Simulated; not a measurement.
# Run report: ReS, single-point calculation

ReS (Fm-3m, 4 atoms in the cell), computed with DFT r2SCAN, scalar-relativistic, plane waves, PAW, spin-polarised.

The structure was built on a prototype by a generator; it need not be a known phase. It belongs to a series of runs on one base structure; here: volume dafm0: 1.0 V/V0. Figures and captions count atoms from 1; the log counts them from 0 in places.

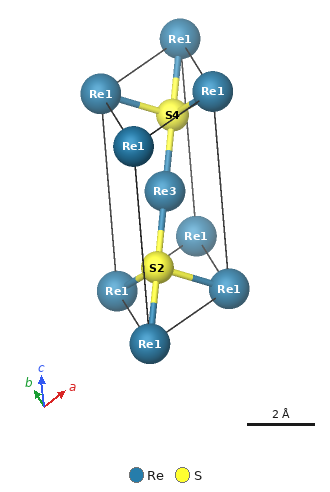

**Figure 1.** The structure (ball-and-stick view of the reduced cell, seen at an oblique angle; atoms are numbered from 1 in the order of the input). An atom can appear more than once, as a periodic image. Near neighbours in the periodic cell (some may lie outside the picture): Re has 6 S at 2.48 Å; S has 6 Re at 2.48 Å.

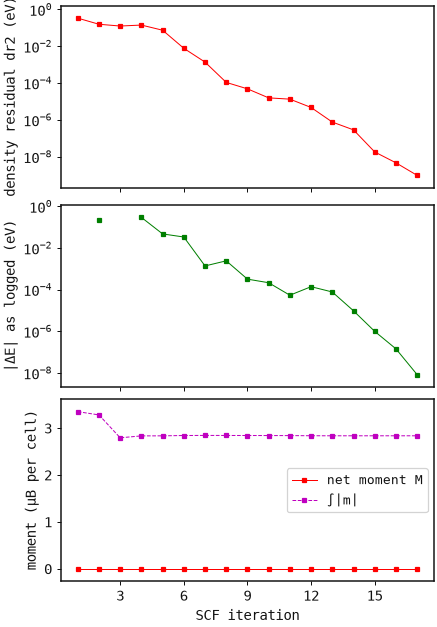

**Figure 2.** Convergence of the self-consistent field: density residual dr2, size of the energy change and magnetic moment against the SCF iteration. The residual falls almost steadily, with no more than small rises. The net moment stays at 0.0 μB per cell.

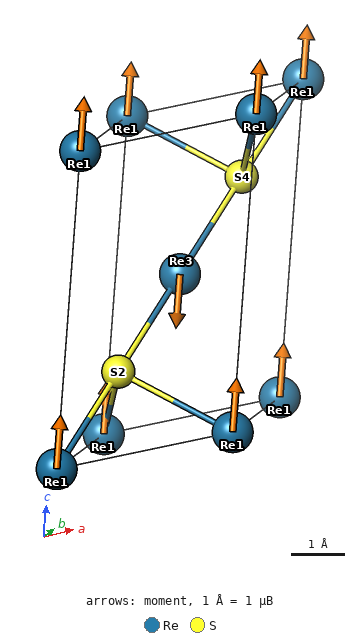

**Figure 3.** Magnetic moments of the sites as orange arrows (ball-and-stick view of the reduced cell, seen slightly off an axis; atoms are numbered from 1 in the order of the input); small moments hardly show. The run is collinear, so the axis drawn is arbitrary. Site moments: Re1 (1.06 μB); Re3 (−1.06 μB). They are counted near the atoms and needn't add up to the moment of the cell.

These pictures come from the run below.

Input file:
```yaml
crystal:
  lattice:
    - [0.0, 2.4842001446, 2.4842001446]
    - [2.4842001446, 0.0, 2.4842001446]
    - [4.9684002892, 4.9684002892, 0.0]
  atoms:
    - { symbol: Re, position: [1.0, 0.0, 0.0], spin: 2.0 }
    - { symbol: S, position: [0.5, 0.5, 0.25] }
    - { symbol: Re, position: [1.0, 0.0, 0.5], spin: -2.0 }
    - { symbol: S, position: [0.5, 0.5, 0.75] }
basis:
  ecutwfc: 500
kpoints:
  mp_grid: { grid: [14, 14, 7] }
hamiltonian:
  xc: r2scan
scf:
  occupations: { method: gaussian, width: 0.1 }
output:
  forces: true
  stress: true
  eigenvalues: true
  populations: true
magnetization:
  spin_polarized: true
```

Command:
```bash
dft run input.yaml --threads 1 --pin off --max-ram 2560MiB --backend cpu --events-out ev --progress --plain --runs-dir out
```

The program's output:
```
Engine: dft, x86_64-unknown-linux-gnu
Pseudopotentials: kind: paw
Pseudopotential: Re, paw, valence charge 15, recommended cutoff 500 eV (meta_gga), Re.paw
Pseudopotential: S, paw, valence charge 6, recommended cutoff 500 eV (meta_gga), S.paw
Functional definition: r2SCAN
  parameter k0 = 0.174
  parameter k1 = 0.065
  parameter a1 = 4.9479
  exchange = r2scan_x(k0 = k0, k1 = k1, a1 = a1)
  correlation = r2scan_c
Crystal: 4 atoms, lattice volume = 61.322 Å³
Basis set: ecut = 500 eV, 1527 PW (Γ), exchange–correlation on 108×108×216 points (64 copies of the dense FFT grid, shifted against one another)
Bands: 28, of which v1, the nominal top of the filled ones, is band 21 counted from 1 (20 counted from 0)
Symmetry: 12 space group operations
Space group: R-3m (ITA 166), of the structure as read, at distance tolerance 3.9e-5 Å
Magnetic group: BNS 166.102 (UNI 1332), of the structure as read, at distance tolerance 3.9e-5 Å
k-points: 144 of 1372
Non-local potential: Re, projectors of the file, l = 0: 3, l = 1: 2, l = 2: 2, l = 3: 1
Non-local potential: S, projectors of the file, l = 0: 2, l = 1: 2, l = 2: 2
PAW form: soft (Blöchl's): semilocal exchange-correlation on the pseudo side does not see the compensation charge
PAW frozen core: Re, regenerated for the run's functional (the file was generated under x = pbe(κ = 0.804, μ = 0.2195149727645171), c = pbe(β = 0.06672455060314922))
PAW frozen core: S, regenerated for the run's functional (the file was generated under x = pbe(κ = 0.804, μ = 0.2195149727645171), c = pbe(β = 0.06672455060314922))
PAW one-centre angular grid: Re, 590 points (default); XC on 160 Gauss nodes
PAW one-centre angular grid: S, 302 points (default); XC on 160 Gauss nodes
Initial density: superposition of atomic densities (chi_scale 0.1, normalization cell)
Starting moments: Σ|m| = 4 μB on 2 of 4 sites
Starting magnetic order: antiferromagnet; a translation exchanges its spin sublattices: spin-degenerate at every k-point
Initial wavefunctions: pseudopotential atomic-orbital guess
Functional: x = r2scan, c = r2scan; τ floored in thin density (d = 2e-4 eV/Å³)
iter 1 solved again at ethr=6.25e-4 eV; its pass at ethr=3.10e-3 eV (dr2=2.63e-1 eV) is discarded
SCF iter   1: F=—  HF=-23568.487538 eV  |F-HF|=—  |Δ(HF+E_count)|=         —  Δρ=2.02e-2 (↑2.02e-2 ↓2.02e-2)  dr2=3.35e-1  dr2_τ=2.87e-2  dr2_m=7.80e-2  M=0.000 μB ∫|m|=3.354 μB  β_m=0.30  ethr=6.25e-4  ⟨swp⟩=2.4  Hψ=24485  notcnv=0
Mixer restart at iter 1: flushing history
eigensolver tolerance schedule calibrated: the retry pair's looser diagonalisation under-reported the residual by θ = 0.22 (0.31/decade); ethr = c·dr2/N_el runs at the constant in force after the calibration composes with the one it found (an armed cap, an earlier calibration), c = 1.0e-2
preconditioner: auto → Kerker (q_TF=auto, 2.562 Å⁻¹)  [metal: Δε(μ)=0.007 eV  Ē_g=8.851 eV  σ=0.100 eV  W_gap=0.04  n_scr=22 (ndim 8)  ℏωp=24.2 eV  f_vac=0.000  D(μ)=4.26/eV (n_scr^D=36)]
spin=Collinear: Kerker preconditioning applied to the charge; magnetization (m = ρ↑ − ρ↓) channel mixes plain (no charge-response kernel on spin).
SCF iter   2: F=—  HF=-23568.709628 eV  |F-HF|=—  |Δ(HF+E_count)|=   2.22e-1  Δρ=1.63e-2 (↑1.63e-2 ↓1.63e-2)  dr2=1.56e-1  dr2_τ=6.88e-3  dr2_m=5.54e-2  M=0.000 μB ∫|m|=3.284 μB  β_m=0.30  ethr=8.30e-5  ⟨swp⟩=3.3  Hψ=10056  notcnv=0  κ⁻¹=1.0e0(r=1)
SCF iter   3: F=—  HF=-23569.050137 eV  |F-HF|=—  |Δ(HF+E_count)|=         —  Δρ=1.68e-2 (↑1.68e-2 ↓1.68e-2)  dr2=1.25e-1  dr2_τ=9.36e-3  dr2_m=1.03e-1  M=0.000 μB ∫|m|=2.796 μB  β_m=1.00  ethr=3.87e-5  ⟨swp⟩=2.0  Hψ=8201  notcnv=0  defer=5
Mixer restart at iter 3: flushing history
SCF iter   4: F=—  HF=-23569.344516 eV  |F-HF|=—  |Δ(HF+E_count)|=   2.94e-1  Δρ=6.66e-3 (↑6.66e-3 ↓6.66e-3)  dr2=1.41e-1  dr2_τ=5.61e-3  dr2_m=2.51e-3  M=0.000 μB ∫|m|=2.837 μB  β_m=0.30  ethr=1.24e-5  ⟨swp⟩=3.3  Hψ=9537  notcnv=0  defer=199
SCF iter   5: F=—  HF=-23569.391808 eV  |F-HF|=—  |Δ(HF+E_count)|=   4.73e-2  Δρ=4.88e-3 (↑4.88e-3 ↓4.88e-3)  dr2=7.40e-2  dr2_τ=3.51e-4  dr2_m=1.45e-3  M=0.000 μB ∫|m|=2.838 μB  β_m=0.30  ethr=1.24e-5  ⟨swp⟩=2.0  Hψ=6969  notcnv=0  defer=199  κ⁻¹=1.0e0(r=1)
SCF iter   6: F=—  HF=-23569.425358 eV  |F-HF|=—  |Δ(HF+E_count)|=   3.36e-2  Δρ=1.88e-3 (↑1.88e-3 ↓1.88e-3)  dr2=7.70e-3  dr2_τ=7.68e-5  dr2_m=3.66e-4  M=0.000 μB ∫|m|=2.845 μB  β_m=0.30  ethr=1.24e-5  ⟨swp⟩=2.5  Hψ=8607  notcnv=0  defer=202  κ⁻¹=1.1e-1(r=2)
SCF iter   7: F=—  HF=-23569.423986 eV  |F-HF|=—  |Δ(HF+E_count)|=   1.37e-3  Δρ=1.08e-3 (↑1.08e-3 ↓1.08e-3)  dr2=1.37e-3  dr2_τ=2.94e-5  dr2_m=1.65e-4  M=0.000 μB ∫|m|=2.847 μB  β_m=0.30  ethr=1.91e-6  ⟨swp⟩=2.1  Hψ=7801  notcnv=0  defer=195  κ⁻¹=1.6e-3(r=3)
SCF iter   8: F=—  HF=-23569.426397 eV  |F-HF|=—  |Δ(HF+E_count)|=   2.41e-3  Δρ=4.03e-4 (↑4.03e-4 ↓4.03e-4)  dr2=1.08e-4  dr2_τ=3.89e-6  dr2_m=5.19e-5  M=0.000 μB ∫|m|=2.846 μB  β_m=0.30  ethr=3.40e-7  ⟨swp⟩=2.9  Hψ=7925  notcnv=0  defer=195  κ⁻¹=7.0e-5(r=4)
SCF iter   9: F=—  HF=-23569.426715 eV  |F-HF|=—  |Δ(HF+E_count)|=   3.18e-4  Δρ=3.25e-4 (↑3.25e-4 ↓3.25e-4)  dr2=4.83e-5  dr2_τ=1.57e-6  dr2_m=3.89e-5  M=0.000 μB ∫|m|=2.845 μB  β_m=0.30  ethr=2.68e-8  ⟨swp⟩=2.2  Hψ=7147  notcnv=0  defer=195  κ⁻¹=6.7e-5(r=5)
SCF iter  10: F=—  HF=-23569.426928 eV  |F-HF|=—  |Δ(HF+E_count)|=   2.14e-4  Δρ=2.34e-4 (↑2.34e-4 ↓2.34e-4)  dr2=1.56e-5  dr2_τ=5.02e-7  dr2_m=2.25e-5  M=0.000 μB ∫|m|=2.844 μB  β_m=0.30  ethr=1.20e-8  ⟨swp⟩=3.0  Hψ=8595  notcnv=0  defer=195  κ⁻¹=9.3e-6(r=6)
SCF iter  11: F=—  HF=-23569.426982 eV  |F-HF|=—  |Δ(HF+E_count)|=   5.37e-5  Δρ=2.12e-4 (↑2.12e-4 ↓2.12e-4)  dr2=1.33e-5  dr2_τ=3.52e-7  dr2_m=1.86e-5  M=0.000 μB ∫|m|=2.843 μB  β_m=0.30  ethr=3.87e-9  ⟨swp⟩=2.3  Hψ=7176  notcnv=0  defer=195  κ⁻¹=4.9e-6(r=7)
SCF iter  12: F=—  HF=-23569.427120 eV  |F-HF|=—  |Δ(HF+E_count)|=   1.38e-4  Δρ=1.11e-4 (↑1.11e-4 ↓1.11e-4)  dr2=4.70e-6  dr2_τ=1.67e-7  dr2_m=4.28e-6  M=0.000 μB ∫|m|=2.840 μB  β_m=0.30  ethr=3.29e-9  ⟨swp⟩=3.8  Hψ=10532  notcnv=0  defer=195  κ⁻¹=2.8e-7(r=8)
SCF iter  13: F=—  HF=-23569.427197 eV  |F-HF|=—  |Δ(HF+E_count)|=   7.69e-5  Δρ=4.99e-5 (↑4.99e-5 ↓4.99e-5)  dr2=7.55e-7  dr2_τ=2.68e-8  dr2_m=9.20e-7  M=0.000 μB ∫|m|=2.839 μB  β_m=0.30  ethr=1.17e-9  ⟨swp⟩=3.5  Hψ=10367  notcnv=0  defer=195  κ⁻¹=1.8e-7(r=8)
SCF iter  14: F=—  HF=-23569.427206 eV  |F-HF|=—  |Δ(HF+E_count)|=   9.59e-6  Δρ=2.32e-5 (↑2.32e-5 ↓2.32e-5)  dr2=2.85e-7  dr2_τ=8.37e-9  dr2_m=1.63e-7  M=0.000 μB ∫|m|=2.839 μB  β_m=0.30  ethr=1.87e-10  ⟨swp⟩=4.0  Hψ=10872  notcnv=0  defer=195  κ⁻¹=1.3e-6(r=8)
SCF iter  15: F=—  HF=-23569.427207 eV  |F-HF|=—  |Δ(HF+E_count)|=   9.87e-7  Δρ=7.05e-6 (↑7.05e-6 ↓7.05e-6)  dr2=1.80e-8  dr2_τ=7.71e-10  dr2_m=1.94e-8  M=0.000 μB ∫|m|=2.839 μB  β_m=0.30  ethr=7.06e-11  ⟨swp⟩=3.0  Hψ=9508  notcnv=0  defer=195  κ⁻¹=5.3e-6(r=8)
SCF iter  16: F=—  HF=-23569.427207 eV  |F-HF|=—  |Δ(HF+E_count)|=   1.43e-7  Δρ=3.66e-6 (↑3.66e-6 ↓3.66e-6)  dr2=4.62e-9  dr2_τ=4.29e-10  dr2_m=3.63e-9  M=0.000 μB ∫|m|=2.839 μB  β_m=0.30  ethr=4.46e-12  ⟨swp⟩=3.0  Hψ=9505  notcnv=0  defer=195  κ⁻¹=1.6e-5(r=8)
SCF iter  17: F=-23569.427207 eV  HF=-23569.427207 eV  |F-HF|=2.96e-9  |Δ(HF+E_count)|=   8.25e-9  Δρ=1.49e-6 (↑1.49e-6 ↓1.49e-6)  dr2=9.59e-10  dr2_τ=5.80e-11  dr2_m=6.19e-10  M=0.000 μB ∫|m|=2.839 μB  ethr=1.14e-12  ⟨swp⟩=5.6  Hψ=16131  notcnv=0
SCF 1 converged in 17 iterations: F = -23569.427207 eV  dr2 = 9.59e-10
  greatest PAW one-centre occupation: 1.000 electrons in one spin orbital (limit 2), on the Re atom at site 2 (counted from 0), in its partial waves of l = 0
WARN: an SCF from ferromagnetic starting moments (-2.00, 0.00, -2.00, 0.00 Bohr magnetons, atom by atom) was not made, by what the run has read of turns of its moments that order reads lower: the deck asks for what bars it, or types moments that do (magnetization.spin_polarized, in the input reference, names some of the keys), or the run goes by scf.lower_state_search: light, the default, which as a rule tries one only behind a close that has lost an order of both signs, or on which an open d or half-filled 4f shell of a PAW file has lost a moment that was set nearer to Hund's than to what is left; or, under a Hubbard U, one that names an f shell that the input leaves bare beside given moments, or a larger moment for a shell of low spin that is given one. standard, with a start from the atoms, tries one behind each close (in a relaxation, ahead of its steps or at their end). To set out from that order, type those moments (crystal.atoms[].spin; where shells were raised to Hund's moment, beside crystal.symmetry.detect: false) under scf.lower_state_search: light. The bands of the close that named these starting moments, or of the one ahead of a search that led to it (under cold or Methfessel-Paxton smearing those of the Gaussian ahead of it) read a cost of -191.44 meV for the turn to them, carried on from a small turn (-191.44 by the pairs of d shells alone)
this state was not tested for a lower state beside it, because the mixer in use, unlike msr1, does not test its closes by its own steps (another_mixer; see scf.mixing.algorithm and scf.lower_state_search)
SCF converged after 17 iterations
Magnetization: 0.0000 μB (21.0000 up, 21.0000 down)
Absolute magnetization: 2.8405 μB (∫|ρ↑−ρ↓|, with the PAW one-centre terms)
Spin contamination: 1.2046 ħ² per cell (⟨S²⟩ above its minimum at these occupations)
Per-site moments (μB) at R_I (Å): [(1.0613445393597758, 1.0247325596474999), (-1.7528992620320092e-16, 1.0247325596474999), (-1.0613445393597758, 1.0247325596474999), (1.7787322807463981e-16, 1.0247325596474999)]
Free energy (F): -23569.427207 eV
Harris-Foulkes:  -23569.427207 eV  (|F-HF|=2.96e-9)
Internal energy: -23569.404700 eV  (E = F + TS)
E sigma→0 (E₀):  -23569.415954 eV
Entropy (-TS):   -0.022507 eV (-5.627 meV/atom)
Fermi energy:    17.348534 eV
--- Per-component energies (eV) ---
  E_band       = -281.368860
  E_kinetic    = 1303.265874
  E_local      = -2258.908891  (includes V_loc(G=0)·N_el)
  E_nonlocal   = 164.849797
  E_hartree    = 814.605675
  E_xc         = -954.592472
  E_vxc        = -867.370783  (∫ρ·V_xc dr)
  E_paw        = -18600.783861  (= ΣΔE_a)
  E_vpaw       = -296.741484  (= ΣTr[D̂ρ^β])
  E_aug_tail   = -0.000072  (compensation charges beyond the density's cutoff)
  E_vtau       = 44.325043  (kinetic-family band-sum trace: ∫τ·v_τ [+ j·A + Jᵃ·Aᵃ] dr)
  E_ewald      = -4036.679477
  E_core_change = -1.161275  (= ΣΔE_core)
  E_smearing   = -0.022507  (= −TS)
  E_closure    = 0.000000  (closes the sum)
  Σ components = -23569.427207   (vs F -23569.427207, Δ=0.00e0)
--- Forces (eV/Å), atoms counted from 1 ---
  atom   1  Re     0.00000000    -0.00000000     0.00000000
  atom   2  S     -0.00000000    -0.00000000     0.00000000
  atom   3  Re     0.00000000    -0.00000000     0.00000000
  atom   4  S      0.00000000     0.00000000    -0.00000000
  max |Σ_I F_I| component: 1.17e-28 eV/Å
--- Stress (GPa, compression-positive) ---
       -2.915765      -1.010348       1.010348
       -1.010348      -2.915765       1.010348
        1.010348       1.010348      -2.915765
  P = ⅓ Tr σ = -2.9158 GPa (-29.158 kbar)
--- Band table (eV; the first three rows and the last of 288) ---
  k-point 0 ↑: bands = ["-65.0871", "-64.3814", "-26.6037", "-26.6037", "-26.5153", "-25.6882", "-25.5492", "-25.5492", "-0.2614", "1.9763", "7.6199", "10.3750", "10.3750", "14.0085", "14.0105", "14.0105", "14.3426", "14.3426", "14.4314", "14.9479", "14.9479", "17.1906", "17.1906", "17.6954", "20.0468", "20.0819", "22.6558", "22.6558"]
  k-point 1 ↑: bands = ["-65.0871", "-64.3814", "-26.6037", "-26.6037", "-26.5146", "-25.6891", "-25.5492", "-25.5492", "-0.1798", "1.8108", "7.8868", "10.4596", "10.4596", "13.2160", "13.3207", "13.3207", "14.4774", "14.4774", "14.8958", "15.6907", "15.6907", "17.0258", "17.0258", "17.3678", "20.4598", "20.5772", "21.9705", "21.9705"]
  k-point 2 ↑: bands = ["-65.0871", "-64.3814", "-26.6037", "-26.6037", "-26.5129", "-25.6912", "-25.5493", "-25.5493", "0.0584", "1.4012", "8.6003", "10.7110", "10.7110", "12.0422", "12.4726", "12.4726", "14.6864", "14.6864", "15.2646", "16.5415", "16.5415", "16.8211", "16.9677", "16.9677", "20.8440", "20.8440", "21.3869", "21.6754"]
  k-point 143 ↓: bands = ["-65.0840", "-64.3785", "-26.6724", "-26.6593", "-26.4947", "-25.6744", "-25.6183", "-25.6042", "1.7386", "1.7602", "8.9925", "9.1508", "10.3145", "10.4817", "10.6916", "10.7501", "15.6831", "15.9231", "16.0842", "17.1661", "17.5761", "17.6556", "18.0669", "18.2561", "19.4455", "20.1442", "23.3736", "24.1954"]
--- Löwdin populations: 4 sites ---
  site symbol       q [e]    m [muB]
     0     Re     14.7176     1.4042
     1      S      6.0756     0.0000
     2     Re     14.7176    -1.4042
     3      S      6.0756     0.0000
  spilling = 0.009846 (of n_electrons = 42.000000)
```

File populations.tsv:
```
# site	symbol	l	j	q_up	q_dn
# orbitals = lowdin
# n_electrons = 42.000000
# spilling = 0.009846
0	Re	0_5S	-	0.990920	0.990562
0	Re	0_6S	-	0.324565	0.289872
0	Re	1_5P	-	2.996506	2.996412
0	Re	2_5D	-	3.748899	2.379875
1	S	0_3S	-	0.828027	0.828027
1	S	1_3P	-	2.209787	2.209787
2	Re	0_5S	-	0.990562	0.990920
2	Re	0_6S	-	0.289872	0.324565
2	Re	1_5P	-	2.996412	2.996506
2	Re	2_5D	-	2.379875	3.748899
3	S	0_3S	-	0.828027	0.828027
3	S	1_3P	-	2.209787	2.209787
```

Key numbers:

| quantity | value |
| --- | --- |
| outcome | converged |
| space group (tolerance 0.01 Å) | Fm-3m (225) |
| electrons treated | 42 |
| free energy | −23569.4272 eV |
| Fermi energy | 17.349 eV |
| gap on the k-point mesh | none (metallic) |
| net moment of the cell | 0.00 μB |
| integrated absolute moment | 2.84 μB |
| pressure | −2.92 GPa |
| largest force (length of the vector) | under 0.001 eV/Å |
| hardware | 1 thread of Oxide Virtual Turin-like (Zen 5), 32 GiB of memory available, shared host |
| wall time | 52 s |
| peak memory | 0.88 GiB |

The electronic state found may not be the lowest one. Warnings of the run: another magnetic order may lie lower; the state was not tested for a lower one. Spin–orbit coupling is left out, which matters for Re.
